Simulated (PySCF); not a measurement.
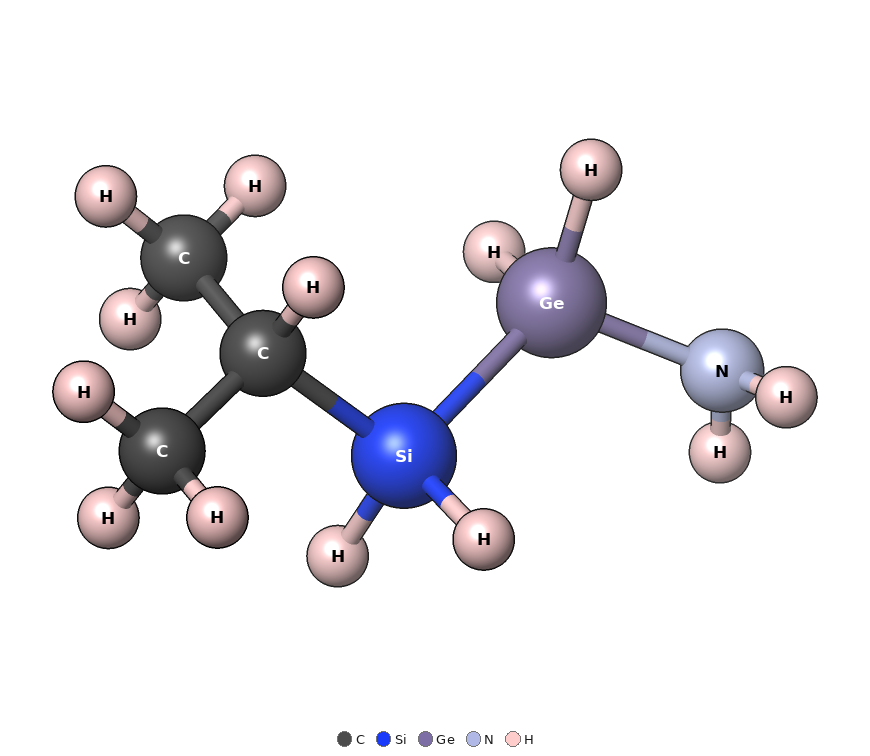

The computed structure is the end point of a GFN2-xTB optimisation. No frequency run is at hand to confirm it as a minimum. Method: CAM-B3LYP/def2-SVPD, gas phase (PySCF 2.14.0). Excitations: vertical, linear response.

Question: Estimate the lowest vertical singlet excitation.

Answer: 5.50 eV.

Question: Estimate the dipole moment.

Answer: 1.64 D.

Question: Estimate the HOMO–LUMO gap.

Answer: 8.74 eV.

Question: What is the brightest of the 8 lowest singlets?

Answer: 6.99 eV.

The geometry is semi-empirical. Around Ge, Si such bond lengths and angles can be off by a tenth of an ångström or more and by several degrees, and values that hang on the shape move with them.

The TDDFT CAM-B3LYP/def2-SVPD run behind this (19 atoms in its input) needed 73 s (wall time) on one thread of Arm Neoverse V2, with a peak memory of 1.2 GiB. The host was shared, so the time is rough.
